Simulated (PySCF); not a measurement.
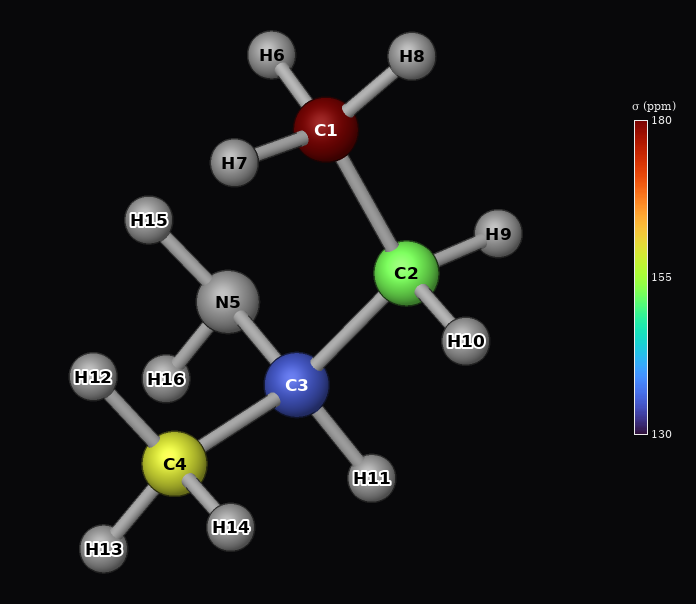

Atoms are coloured by their isotropic NMR shieldings (C only, the others grey). The geometry was computed by an optimisation with PBE0-D3(BJ)/def2-TZVP. No frequency run is at hand to confirm it as a minimum. Method: GIAO PBE0/pcSseg-2 NMR shielding, non-relativistic, gas phase (PySCF 2.14.0).

> Which C atom is the most shielded (lowest chemical shift)?

C1 (179.8 ppm).

> Which C atom is the least shielded (highest chemical shift)?

C3 (135.0 ppm).

> How wide is the range of C shifts?

44.8 ppm.

Give the isotropic NMR shieldings of the C atoms atom by atom.

| atom | σ (ppm) |
| --- | --- |
| C1 | 179.8 |
| C2 | 152.7 |
| C3 | 135.0 |
| C4 | 159.2 |

Timing: the PBE0/pcSseg-2 NMR shielding run behind this (16 atoms in its input) took 57 s of wall time on one thread of Arm Neoverse V1, with a peak memory of 1.3 GiB. The host was shared with other jobs.
